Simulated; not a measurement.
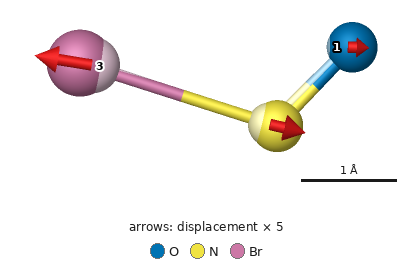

A relaxation of NOBr (coarse preliminary run). The starting structure is drawn faded, the final one solid; red arrows show the displacements, 5 times their true length. The two geometries are superimposed by the best rigid fit.

Style: ball-and-stick. Shown face on.

The start comes from a force field.

Method: RKS PBE-D4/def2-SVP. Set-up: force threshold 0.03 eV/Å; at most 200 steps.

Q: Atoms of which element are displaced furthest, and by how much?

A: Bromine: up to 0.12 Å, against 0.08 Å for nitrogen.

Q: Describe the change and its energy.

A: The energy falls by 14.7 kJ/mol in 4 geometry steps. Largest force component: 1.7 eV/Å at the start, 0.029 eV/Å at the end. The Br atom moves most after the best rigid fit: 0.12 Å. Largest moves by element: Br 0.12 Å, N 0.08 Å, O 0.04 Å. Among the contacts that change: Br–N 1.983 → 2.182 Å, N–O 1.157 → 1.147 Å. The run took 2.5 s on 4 threads of Arm Neoverse V1, on a shared host.
